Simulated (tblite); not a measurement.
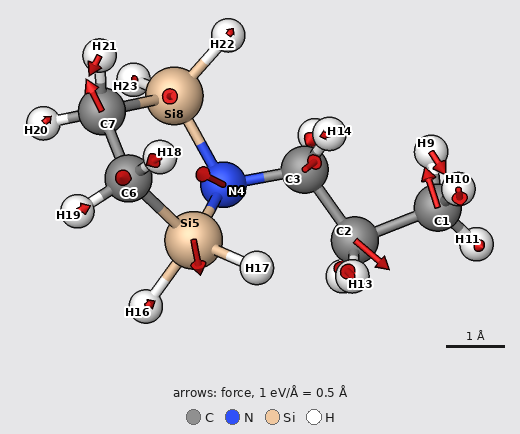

Starting geometry of C₅H₁₅NSi₂ with the computed forces as red arrows. Style: ball-and-stick. Shown at a tilt.

The calculation used tblite 0.8.0, GFN2-xTB geometry optimisation, gas phase. 

> Is this structure relaxed? If not, where do the atoms go?

It isn't relaxed: the largest force vector, on the N atom, is 2.17 eV/Å. The final displacements have little in common with the starting forces (cosine between the two patterns 0.13). The atom that moves furthest after the best rigid fit is an H atom (1.62 Å). By element the largest moves are H 1.62 Å, N 1.24 Å, C 0.88 Å, Si 0.84 Å. Near-neighbour distances that change, for instance: N–Si 1.780 → 1.735 Å, C–Si 1.860 → 1.898 Å, C–H 1.128 → 1.094 Å, C–C 1.504 → 1.532 Å. Bond angles that change, for instance: Si–N–Si 102.8° → 116.4°, C–N–Si 108.8° → 121.5°, N–Si–C 107.6° → 97.0°. Among other motions, torsion angles change about C–C by about 25°. After 200 geometry steps the energy has fallen by 109.1 kJ/mol. The run took 2 s on 1 thread of Arm Neoverse V1, with other jobs on the host.
